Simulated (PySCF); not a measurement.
**CH₅BO₂S: core binding energies at several levels of theory**

Aim: compute the core binding energies of CH₅BO₂S (`OB(O)CS`) at several levels, and see how far they spread and what each costs.

Programs: PySCF 2.14.0, with density-fitted response routines of our own. Each step states its level of theory. These are calculated values for one molecule in the gas phase, unless marked as measured. Atoms count from 0, in the outputs and in this text.

## 1. The molecule as given

10 atoms, charge 0, multiplicity 1; geometry from: GFN2-xTB. The atoms were then displaced at random by about 0.01 Å, so the start is not that level's minimum.

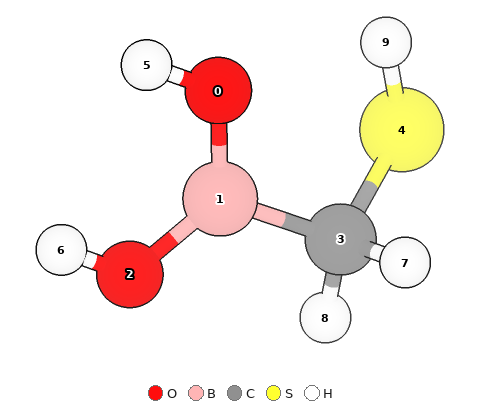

As it starts; oxygen red, boron pink, carbon grey, sulfur yellow, hydrogen white, atoms numbered; sticks join atoms by distance.

## 2. Optimising the geometry at PBE0-D3(BJ)/def2-SVP

Job settings and geometry (Å):

```
{"job": {"xc": "PBE0", "basis": "def2-SVP", "d3": "d3bj", "grid": 1, "shake": 0.01, "kind": "geom"}, "charge": 0, "multiplicity": 1}
O     -0.344610     0.813650    -1.147430
B     -0.574550     0.025590    -0.087800
O     -1.767420    -0.558230     0.203200
C      0.687870    -0.233180     0.899980
S      2.221370    -0.577980     0.005370
H     -1.106720     1.002570    -1.743580
H     -2.481710    -0.401380    -0.371430
H      0.853340     0.624100     1.552190
H      0.484240    -1.102340     1.550390
H      2.078620     0.386270    -0.881960
```

On the command line:

```console
$ OMP_NUM_THREADS=1 python probes_run.py task.json out
```

One launch serves the whole session: the jobs run in the order shown.

The log of the run:

```text
step   0  E = -614.05029417  max force = 0.029192
step   1  E = -614.05243126  max force = 0.016489
step   2  E = -614.05388289  max force = 0.005460
step   3  E = -614.05427645  max force = 0.005062
step   4  E = -614.05440547  max force = 0.002509
step   5  E = -614.05448670  max force = 0.000613
step   6  E = -614.05449850  max force = 0.000338
optimisation converged
```

Wall time 12 s (1 thread of AMD EPYC 9R45, shared host); peak memory 0.41 GiB.

Relaxation path:

| step | energy from step 0 (eV) | largest force component (eV/Å) |
| --- | --- | --- |
| 0 | 0.0000 | 1.5011 |
| 1 | -0.0582 | 0.8479 |
| 2 | -0.0977 | 0.2808 |
| 3 | -0.1084 | 0.2603 |
| 4 | -0.1119 | 0.1290 |
| 5 | -0.1141 | 0.0315 |
| 6 | -0.1144 | 0.0174 |

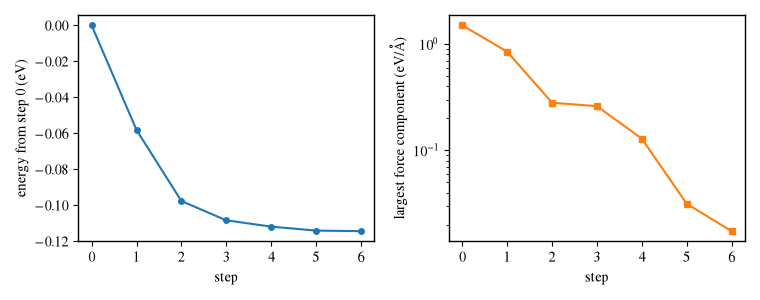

Energy and largest force along the relaxation.

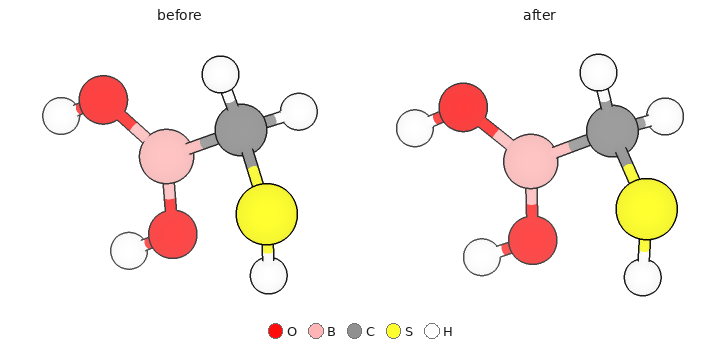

The geometry before (left) and after (right).

Close pairs (by a distance rule), those that changed most:

| bond | before (Å) | after (Å) | change (Å) |
| --- | --- | --- | --- |
| B1–C3 | 1.624 | 1.577 | -0.046 |
| O2–H6 | 0.930 | 0.962 | +0.032 |
| S4–H9 | 1.318 | 1.350 | +0.032 |
| O0–H5 | 0.986 | 0.961 | -0.025 |
| O0–B1 | 1.340 | 1.365 | +0.024 |
| C3–S4 | 1.809 | 1.824 | +0.015 |
| C3–H7 | 1.090 | 1.103 | +0.013 |
| C3–H8 | 1.105 | 1.099 | -0.005 |

The final coordinates are the input of the step that follows.

| at the end point | value |
| --- | --- |
| point group (found at 0.08 Å tolerance) | C1 |
| rotational constants (GHz, main isotopes) | 7.738, 2.245, 1.888 |
| dipole moment (D) | 4.02 |

## 3. Core-electron binding energies: SCAN, X2C

Job settings and geometry (Å):

```
{"job": {"kind": "xps"}, "charge": 0, "multiplicity": 1}
O     -0.374588     0.741306    -1.220093
B     -0.544326    -0.037851    -0.112647
O     -1.651114    -0.796560     0.122358
C      0.606914    -0.041689     0.965501
S      2.235796    -0.394257     0.224203
H     -1.087207     0.715614    -1.864513
H     -2.330381    -0.762212    -0.558381
H      0.638673     0.913001     1.517345
H      0.431723    -0.837884     1.702786
H      2.125128     0.481328    -0.797760
```

Method: delta-SCF UKS SCAN, pcX-2 on the ionised atom, pcseg-1 elsewhere, spin-free X2C.

The log of the run:

```text
ground state, core basis on atom 0 (O), 130 functions
  cycle   1  E = -615.55863826  |g| = 9.53e-01
  cycle   2  E = -615.29302363  |g| = 1.54e+00
  cycle   3  E = -615.72251037  |g| = 1.22e-01
  cycle   4  E = -615.72499722  |g| = 5.76e-02
  cycle   5  E = -615.72560675  |g| = 2.28e-02
  cycle   6  E = -615.72569928  |g| = 6.43e-03
  cycle   7  E = -615.72570865  |g| = 2.82e-03
  cycle   8  E = -615.72571196  |g| = 7.73e-04
  cycle   9  E = -615.72571108  |g| = 1.22e-04
  E(ground) = -615.74851815 Eh
hole in O 1s of atom 0
  cycle   1  E = -595.09644035  |g| = 2.22e+00
  cycle   2  E = -592.98382185  |g| = 2.54e+00
  cycle   3  E = -595.54577216  |g| = 7.97e-01
  cycle   4  E = -595.84649758  |g| = 3.31e-01
  cycle   5  E = -595.88090134  |g| = 1.88e-01
  cycle   6  E = -595.89314689  |g| = 6.91e-02
  cycle   7  E = -595.89543887  |g| = 1.43e-02
  cycle   8  E = -595.89553521  |g| = 5.95e-03
  cycle   9  E = -595.89555161  |g| = 1.85e-03
  cycle  10  E = -595.89555420  |g| = 6.98e-04
  cycle  11  E = -595.89555403  |g| = 1.25e-04
  E(ion) = -595.92014603 Eh   <S^2> = 0.7611   hole on atom = 1.000   binding energy = 539.557 eV
ground state, core basis on atom 1 (B), 130 functions
  cycle   1  E = -615.69356940  |g| = 8.36e-02
  cycle   2  E = -615.69186435  |g| = 1.20e-01
  cycle   3  E = -615.69448163  |g| = 1.78e-02
  cycle   4  E = -615.69451809  |g| = 1.10e-02
  cycle   5  E = -615.69454293  |g| = 2.28e-03
  cycle   6  E = -615.69454403  |g| = 3.14e-04
  E(ground) = -615.72145579 Eh
hole in B 1s of atom 1
  cycle   1  E = -608.04432830  |g| = 1.18e+00
  cycle   2  E = -606.15549120  |g| = 1.94e+00
  cycle   3  E = -608.22021027  |g| = 5.61e-01
  cycle   4  E = -608.40454648  |g| = 2.38e-01
  cycle   5  E = -608.42263594  |g| = 1.40e-01
  cycle   6  E = -608.42965304  |g| = 5.76e-02
  cycle   7  E = -608.43082254  |g| = 2.60e-02
  cycle   8  E = -608.43110787  |g| = 7.66e-03
  cycle   9  E = -608.43113388  |g| = 2.99e-03
  cycle  10  E = -608.43113853  |g| = 1.68e-03
  cycle  11  E = -608.43114078  |g| = 8.74e-04
  cycle  12  E = -608.43114169  |g| = 2.41e-04
  E(ion) = -608.45850329 Eh   <S^2> = 0.7771   hole on atom = 1.000   binding energy = 197.635 eV
ground state, core basis on atom 3 (C), 130 functions
  cycle   1  E = -615.69663991  |g| = 5.66e-02
  cycle   2  E = -615.69663496  |g| = 1.38e-02
  cycle   3  E = -615.69660537  |g| = 1.74e-02
  cycle   4  E = -615.69668259  |g| = 2.34e-03
  cycle   5  E = -615.69668194  |g| = 4.69e-04
  E(ground) = -615.72188399 Eh
hole in C 1s of atom 3
  cycle   1  E = -604.44172220  |g| = 1.51e+00
  cycle   2  E = -603.58271932  |g| = 1.92e+00
  cycle   3  E = -604.93553839  |g| = 4.07e-01
  cycle   4  E = -604.99771552  |g| = 1.76e-01
  cycle   5  E = -605.01142418  |g| = 6.19e-02
  cycle   6  E = -605.01266065  |g| = 1.79e-02
  cycle   7  E = -605.01282610  |g| = 5.22e-03
  cycle   8  E = -605.01284878  |g| = 2.66e-03
  cycle   9  E = -605.01285284  |g| = 1.93e-03
  cycle  10  E = -605.01285586  |g| = 9.91e-04
  cycle  11  E = -605.01285665  |g| = 2.15e-04
  E(ion) = -605.03781863 Eh   <S^2> = 0.7732   hole on atom = 1.000   binding energy = 290.728 eV
ground state, core basis on atom 4 (S), 141 functions
  cycle   1  E = -615.84475097  |g| = 4.06e-01
  cycle   2  E = -615.84470972  |g| = 3.94e-02
  cycle   3  E = -615.84427322  |g| = 5.38e-02
  cycle   4  E = -615.84506013  |g| = 6.80e-03
  cycle   5  E = -615.84506776  |g| = 2.60e-03
  cycle   6  E = -615.84507012  |g| = 4.14e-04
  E(ground) = -615.85550674 Eh
hole in S 1s of atom 4
  cycle   1  E = -523.62319326  |g| = 5.08e+00
  cycle   2  E = -522.42817371  |g| = 2.57e+00
  cycle   3  E = -516.46602428  |g| = 2.78e+00
  cycle   4  E = -524.78408103  |g| = 3.05e-01
  cycle   5  E = -524.75220241  |g| = 4.12e-01
  cycle   6  E = -524.82424742  |g| = 4.65e-02
  cycle   7  E = -524.82495125  |g| = 1.89e-02
  cycle   8  E = -524.82511572  |g| = 6.04e-03
  cycle   9  E = -524.82512880  |g| = 2.43e-03
  cycle  10  E = -524.82513063  |g| = 8.43e-04
  cycle  11  E = -524.82513145  |g| = 2.21e-04
  E(ion) = -524.82790610 Eh   <S^2> = 0.7516   hole on atom = 1.000   binding energy = 2476.987 eV
hole in S 2p of atom 4
  cycle   1  E = -609.18387022  |g| = 1.52e+00
  cycle   2  E = -608.90926668  |g| = 1.38e+00
  cycle   3  E = -609.51274843  |g| = 4.60e-01
  cycle   4  E = -609.60109408  |g| = 1.85e-01
  cycle   5  E = -609.60969614  |g| = 9.19e-02
  cycle   6  E = -609.61277010  |g| = 3.70e-02
  cycle   7  E = -609.61329684  |g| = 9.18e-03
  cycle   8  E = -609.61332749  |g| = 3.61e-03
  cycle   9  E = -609.61333337  |g| = 1.20e-03
  cycle  10  E = -609.61333432  |g| = 7.21e-04
  cycle  11  E = -609.61333461  |g| = 2.83e-04
  E(ion) = -609.63121548 Eh   <S^2> = 0.7529   hole on atom = 1.001   binding energy = 169.372 eV
  2p3/2 = 169.171 eV   2p1/2 = 170.431 eV
```

Run time: 10 s. Hardware: 1 thread of AMD EPYC 9R45, shared host; peak memory 0.47 GiB.

The holes in one table. −ε is the ground-state orbital energy:

| hole | stands for | environment | ΔSCF (eV; 2p as the shell's mean) | −ε (eV) | ⟨S²⟩ |
| --- | --- | --- | --- | --- | --- |
| O1s on O0 | O0, O2 | oxygen bonded to B, H | 539.56 | 517.3 | 0.761 |
| B1s on B1 | B1 | boron bonded to C, 2 O | 197.64 | 181.3 | 0.777 |
| C1s on C3 | C3 | sp3 CH2 bonded to B and S | 290.73 | 273.9 | 0.773 |
| S1s on S4 | S4 | thiol sulfur | 2476.99 | 2414.5 | 0.752 |
| S2p on S4 | S4 | thiol sulfur | 169.59 | 157.6 | 0.753 |

Each hole run stands for the others of its class of like atoms.

With the spin-orbit splitting: S4 2p3/2 169.17, 2p1/2 170.43 eV. The table gives each 2p level as the mean over the whole 2p shell (two parts 2p3/2, one part 2p1/2), which differs a little from the single hole in the log.

## 4. Core holes by ΔSCF: B3LYP, X2C

Settings changed since step 3:

```diff
@@ -1,2 +1,2 @@
-{"job": {"kind": "xps"}, "charge": 0, "multiplicity": 1}
+{"job": {"kind": "xps", "xc": "B3LYP"}, "charge": 0, "multiplicity": 1}
 O     -0.374588     0.741306    -1.220093
```

Level: delta-SCF UKS B3LYP, pcX-2 on the ionised atom, pcseg-1 elsewhere, spin-free X2C.

The log of the run:

```text
ground state, core basis on atom 0 (O), 130 functions
  cycle   1  E = -615.67211138  |g| = 9.22e-01
  cycle   2  E = -615.48326265  |g| = 1.39e+00
  cycle   3  E = -615.82541361  |g| = 8.00e-02
  cycle   4  E = -615.82661229  |g| = 3.74e-02
  cycle   5  E = -615.82689484  |g| = 1.40e-02
  cycle   6  E = -615.82693134  |g| = 3.20e-03
  cycle   7  E = -615.82693237  |g| = 7.35e-04
  cycle   8  E = -615.82693427  |g| = 3.23e-04
  E(ground) = -615.82694466 Eh
hole in O 1s of atom 0
  cycle   1  E = -595.21126249  |g| = 2.23e+00
  cycle   2  E = -593.28436452  |g| = 2.50e+00
  cycle   3  E = -595.72767668  |g| = 7.01e-01
  cycle   4  E = -595.97874910  |g| = 2.42e-01
  cycle   5  E = -595.99796822  |g| = 1.41e-01
  cycle   6  E = -596.00472374  |g| = 5.18e-02
  cycle   7  E = -596.00597969  |g| = 7.93e-03
  cycle   8  E = -596.00600550  |g| = 2.87e-03
  cycle   9  E = -596.00600967  |g| = 9.41e-04
  cycle  10  E = -596.00600952  |g| = 3.68e-04
  E(ion) = -596.00605844 Eh   <S^2> = 0.7564   hole on atom = 1.000   binding energy = 539.354 eV
ground state, core basis on atom 1 (B), 130 functions
  cycle   1  E = -615.79861134  |g| = 4.49e-02
  cycle   2  E = -615.79841941  |g| = 4.70e-02
  cycle   3  E = -615.79879526  |g| = 1.31e-02
  cycle   4  E = -615.79882274  |g| = 4.43e-03
  cycle   5  E = -615.79882579  |g| = 9.44e-04
  cycle   6  E = -615.79882685  |g| = 1.26e-04
  E(ground) = -615.79902804 Eh
hole in B 1s of atom 1
  cycle   1  E = -608.13176302  |g| = 1.18e+00
  cycle   2  E = -606.39843217  |g| = 1.86e+00
  cycle   3  E = -608.33509158  |g| = 5.32e-01
  cycle   4  E = -608.50597932  |g| = 1.93e-01
  cycle   5  E = -608.51757711  |g| = 1.15e-01
  cycle   6  E = -608.52246877  |g| = 3.97e-02
  cycle   7  E = -608.52305256  |g| = 1.62e-02
  cycle   8  E = -608.52315306  |g| = 4.06e-03
  cycle   9  E = -608.52316141  |g| = 1.12e-03
  cycle  10  E = -608.52316267  |g| = 6.64e-04
  cycle  11  E = -608.52316374  |g| = 2.19e-04
  E(ion) = -608.52335404 Eh   <S^2> = 0.7597   hole on atom = 1.000   binding energy = 197.981 eV
ground state, core basis on atom 3 (C), 130 functions
  cycle   1  E = -615.79860118  |g| = 4.39e-02
  cycle   2  E = -615.79853013  |g| = 2.56e-02
  cycle   3  E = -615.79860811  |g| = 1.83e-02
  cycle   4  E = -615.79868534  |g| = 1.59e-03
  cycle   5  E = -615.79868674  |g| = 2.19e-04
  E(ground) = -615.79849794 Eh
hole in C 1s of atom 3
  cycle   1  E = -604.55073198  |g| = 1.52e+00
  cycle   2  E = -603.86934384  |g| = 1.84e+00
  cycle   3  E = -605.06736088  |g| = 3.20e-01
  cycle   4  E = -605.10740330  |g| = 1.20e-01
  cycle   5  E = -605.11337880  |g| = 4.10e-02
  cycle   6  E = -605.11397634  |g| = 7.74e-03
  cycle   7  E = -605.11401287  |g| = 1.92e-03
  cycle   8  E = -605.11401599  |g| = 1.28e-03
  cycle   9  E = -605.11401764  |g| = 7.28e-04
  cycle  10  E = -605.11401759  |g| = 2.37e-04
  E(ion) = -605.11381852 Eh   <S^2> = 0.7616   hole on atom = 1.000   binding energy = 290.745 eV
ground state, core basis on atom 4 (S), 141 functions
  cycle   1  E = -615.93439777  |g| = 2.25e-01
  cycle   2  E = -615.93452731  |g| = 4.15e-02
  cycle   3  E = -615.93455491  |g| = 2.58e-02
  cycle   4  E = -615.93465674  |g| = 7.47e-03
  cycle   5  E = -615.93466939  |g| = 1.44e-03
  cycle   6  E = -615.93467094  |g| = 2.72e-04
  E(ground) = -615.93446044 Eh
hole in S 1s of atom 4
  cycle   1  E = -523.79181520  |g| = 5.14e+00
  cycle   2  E = -524.22814733  |g| = 2.12e+00
  cycle   3  E = -524.74611999  |g| = 7.25e-01
  cycle   4  E = -524.95013095  |g| = 2.54e-01
  cycle   5  E = -524.98012325  |g| = 7.79e-02
  cycle   6  E = -524.98273687  |g| = 1.80e-02
  cycle   7  E = -524.98282654  |g| = 1.04e-02
  cycle   8  E = -524.98286773  |g| = 1.63e-03
  cycle   9  E = -524.98286926  |g| = 2.29e-04
  E(ion) = -524.98262234 Eh   <S^2> = 0.7515   hole on atom = 1.000   binding energy = 2474.926 eV
hole in S 2p of atom 4
  cycle   1  E = -609.29973785  |g| = 1.52e+00
  cycle   2  E = -609.33531895  |g| = 1.16e+00
  cycle   3  E = -609.69816480  |g| = 1.93e-01
  cycle   4  E = -609.71375637  |g| = 9.64e-02
  cycle   5  E = -609.71789889  |g| = 2.69e-02
  cycle   6  E = -609.71820757  |g| = 7.88e-03
  cycle   7  E = -609.71823104  |g| = 1.74e-03
  cycle   8  E = -609.71823258  |g| = 4.30e-04
  E(ion) = -609.71798635 Eh   <S^2> = 0.7517   hole on atom = 1.001   binding energy = 169.159 eV
  2p3/2 = 168.887 eV   2p1/2 = 170.121 eV
```

Run time: 12 s. Hardware: 1 thread of AMD EPYC 9R45, shared host; peak memory 0.51 GiB.

The holes in one table. −ε is the ground-state orbital energy:

| hole | stands for | environment | ΔSCF (eV; 2p as the shell's mean) | −ε (eV) | ⟨S²⟩ |
| --- | --- | --- | --- | --- | --- |
| O1s on O0 | O0, O2 | oxygen bonded to B, H | 539.35 | 521.6 | 0.756 |
| B1s on B1 | B1 | boron bonded to C, 2 O | 197.98 | 184.9 | 0.760 |
| C1s on C3 | C3 | sp3 CH2 bonded to B and S | 290.74 | 277.2 | 0.762 |
| S1s on S4 | S4 | thiol sulfur | 2474.93 | 2424.7 | 0.752 |
| S2p on S4 | S4 | thiol sulfur | 169.30 | 159.9 | 0.752 |

Each hole run stands for the others of its class of like atoms.

With the spin-orbit splitting: S4 2p3/2 168.89, 2p1/2 170.12 eV. The table gives each 2p level as the mean over the whole 2p shell (two parts 2p3/2, one part 2p1/2), which differs a little from the single hole in the log.

## 5. Core holes by ΔSCF: PBE0, X2C

Settings changed since step 4:

```diff
@@ -1,2 +1,2 @@
-{"job": {"kind": "xps", "xc": "B3LYP"}, "charge": 0, "multiplicity": 1}
+{"job": {"kind": "xps", "xc": "PBE0"}, "charge": 0, "multiplicity": 1}
 O     -0.374588     0.741306    -1.220093
```

Level: delta-SCF UKS PBE0, pcX-2 on the ionised atom, pcseg-1 elsewhere, spin-free X2C.

The log of the run:

```text
ground state, core basis on atom 0 (O), 130 functions
  cycle   1  E = -615.28715302  |g| = 8.34e-01
  cycle   2  E = -615.18265771  |g| = 1.15e+00
  cycle   3  E = -615.41458058  |g| = 6.67e-02
  cycle   4  E = -615.41545935  |g| = 2.68e-02
  cycle   5  E = -615.41560444  |g| = 1.08e-02
  cycle   6  E = -615.41562589  |g| = 2.39e-03
  cycle   7  E = -615.41562650  |g| = 5.78e-04
  cycle   8  E = -615.41562762  |g| = 2.40e-04
  E(ground) = -615.41567270 Eh
hole in O 1s of atom 0
  cycle   1  E = -594.81585916  |g| = 2.23e+00
  cycle   2  E = -593.01623848  |g| = 2.40e+00
  cycle   3  E = -595.34722403  |g| = 6.85e-01
  cycle   4  E = -595.59397548  |g| = 2.04e-01
  cycle   5  E = -595.60728277  |g| = 1.21e-01
  cycle   6  E = -595.61252743  |g| = 4.44e-02
  cycle   7  E = -595.61341010  |g| = 7.25e-03
  cycle   8  E = -595.61343271  |g| = 2.31e-03
  cycle   9  E = -595.61343556  |g| = 8.46e-04
  cycle  10  E = -595.61343545  |g| = 3.43e-04
  E(ion) = -595.61348763 Eh   <S^2> = 0.7575   hole on atom = 1.000   binding energy = 538.845 eV
ground state, core basis on atom 1 (B), 130 functions
  cycle   1  E = -615.38687443  |g| = 5.99e-02
  cycle   2  E = -615.38659238  |g| = 5.75e-02
  cycle   3  E = -615.38714141  |g| = 1.69e-02
  cycle   4  E = -615.38718793  |g| = 4.66e-03
  cycle   5  E = -615.38719234  |g| = 7.58e-04
  cycle   6  E = -615.38719269  |g| = 8.60e-05
  E(ground) = -615.38736996 Eh
hole in B 1s of atom 1
  cycle   1  E = -607.74694398  |g| = 1.18e+00
  cycle   2  E = -606.12981817  |g| = 1.78e+00
  cycle   3  E = -607.94854920  |g| = 5.33e-01
  cycle   4  E = -608.12137616  |g| = 1.79e-01
  cycle   5  E = -608.13177900  |g| = 1.06e-01
  cycle   6  E = -608.13615712  |g| = 3.46e-02
  cycle   7  E = -608.13659932  |g| = 1.42e-02
  cycle   8  E = -608.13667762  |g| = 4.00e-03
  cycle   9  E = -608.13668661  |g| = 1.15e-03
  cycle  10  E = -608.13668908  |g| = 7.52e-04
  cycle  11  E = -608.13668868  |g| = 2.76e-04
  E(ion) = -608.13683118 Eh   <S^2> = 0.7648   hole on atom = 1.000   binding energy = 197.297 eV
ground state, core basis on atom 3 (C), 130 functions
  cycle   1  E = -615.38751713  |g| = 5.92e-02
  cycle   2  E = -615.38747297  |g| = 2.28e-02
  cycle   3  E = -615.38748291  |g| = 2.21e-02
  cycle   4  E = -615.38759403  |g| = 1.06e-03
  cycle   5  E = -615.38759379  |g| = 1.85e-04
  E(ground) = -615.38748216 Eh
hole in C 1s of atom 3
  cycle   1  E = -604.15779804  |g| = 1.52e+00
  cycle   2  E = -603.62967445  |g| = 1.72e+00
  cycle   3  E = -604.67723972  |g| = 3.06e-01
  cycle   4  E = -604.71526579  |g| = 1.02e-01
  cycle   5  E = -604.71970854  |g| = 3.42e-02
  cycle   6  E = -604.72013241  |g| = 6.59e-03
  cycle   7  E = -604.72016060  |g| = 1.92e-03
  cycle   8  E = -604.72016627  |g| = 1.14e-03
  cycle   9  E = -604.72016774  |g| = 6.75e-04
  cycle  10  E = -604.72016717  |g| = 2.48e-04
  E(ion) = -604.72003583 Eh   <S^2> = 0.7655   hole on atom = 1.000   binding energy = 290.276 eV
ground state, core basis on atom 4 (S), 141 functions
  cycle   1  E = -615.52322427  |g| = 2.78e-01
  cycle   2  E = -615.52331097  |g| = 3.40e-02
  cycle   3  E = -615.52329179  |g| = 2.66e-02
  cycle   4  E = -615.52342383  |g| = 6.55e-03
  cycle   5  E = -615.52343507  |g| = 9.26e-04
  cycle   6  E = -615.52343568  |g| = 2.16e-04
  E(ground) = -615.52340988 Eh
hole in S 1s of atom 4
  cycle   1  E = -523.40450051  |g| = 5.13e+00
  cycle   2  E = -523.96216729  |g| = 1.98e+00
  cycle   3  E = -524.42833307  |g| = 6.15e-01
  cycle   4  E = -524.57274847  |g| = 2.10e-01
  cycle   5  E = -524.59401254  |g| = 5.61e-02
  cycle   6  E = -524.59543196  |g| = 1.16e-02
  cycle   7  E = -524.59547200  |g| = 6.54e-03
  cycle   8  E = -524.59548879  |g| = 1.22e-03
  cycle   9  E = -524.59548921  |g| = 2.23e-04
  E(ion) = -524.59541165 Eh   <S^2> = 0.7516   hole on atom = 1.000   binding energy = 2474.277 eV
hole in S 2p of atom 4
  cycle   1  E = -608.89617903  |g| = 1.51e+00
  cycle   2  E = -608.99456710  |g| = 1.07e+00
  cycle   3  E = -609.29912067  |g| = 1.68e-01
  cycle   4  E = -609.31109657  |g| = 8.09e-02
  cycle   5  E = -609.31410655  |g| = 2.09e-02
  cycle   6  E = -609.31429737  |g| = 5.57e-03
  cycle   7  E = -609.31430945  |g| = 1.47e-03
  cycle   8  E = -609.31431036  |g| = 4.06e-04
  E(ion) = -609.31422995 Eh   <S^2> = 0.7520   hole on atom = 1.001   binding energy = 168.960 eV
  2p3/2 = 168.685 eV   2p1/2 = 169.915 eV
```

Wall time 11 s (1 thread of AMD EPYC 9R45, shared host); peak memory 0.51 GiB.

Binding energies by hole, beside the orbital energy of the ground state; the difference holds orbital relaxation and, for a density functional, its self-interaction error:

| hole | stands for | environment | ΔSCF (eV; 2p as the shell's mean) | −ε (eV) | ⟨S²⟩ |
| --- | --- | --- | --- | --- | --- |
| O1s on O0 | O0, O2 | oxygen bonded to B, H | 538.84 | 523.7 | 0.758 |
| B1s on B1 | B1 | boron bonded to C, 2 O | 197.30 | 185.8 | 0.765 |
| C1s on C3 | C3 | sp3 CH2 bonded to B and S | 290.28 | 278.6 | 0.766 |
| S1s on S4 | S4 | thiol sulfur | 2474.28 | 2429.4 | 0.752 |
| S2p on S4 | S4 | thiol sulfur | 169.10 | 161.0 | 0.752 |

Each hole run stands for the others of its class of like atoms.

With the spin-orbit splitting: S4 2p3/2 168.69, 2p1/2 169.92 eV. The table gives each 2p level as the mean over the whole 2p shell (two parts 2p3/2, one part 2p1/2), which differs a little from the single hole in the log.

(Continued in part 2 of 3.)
